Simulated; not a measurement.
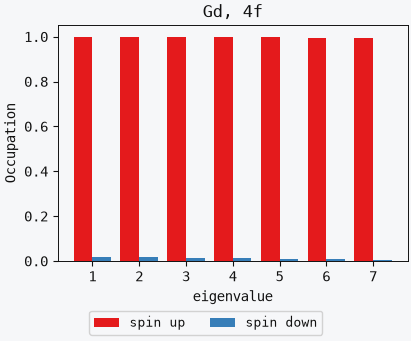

Eigenvalues of the local occupation matrix of the f shell (Löwdin-orthogonalised atomic projectors).

System: GdB2, space group P6/mmm, 3 atoms in the cell.

DFT PBE, scalar-relativistic, plane waves, PAW, spin-polarised, 6×6×6 k mesh, 420 eV cutoff, Gaussian smearing of 0.1 eV.

Question: How many states of the shell are filled, counting eigenvalues over 0.6?

Answer: Counting eigenvalues over 0.6 as filled, Gd has 7 filled f states (f⁷), 7 up and 0 down; the eigenvalues sum to 7.1.

The run may have settled in a state above the lowest, so this need not be the ground state. The k mesh is coarse for this system. Spin-orbit coupling is left out, which matters for Gd. Open shells can settle in several states, and this one need not be the lowest.

Cost: the PBE single point behind this (3 atoms in its input) needed 1 s of wall time on 8 threads of Arm Neoverse V1, with a peak memory of 0.36 GiB. The host was shared with other jobs. The program was a development build.
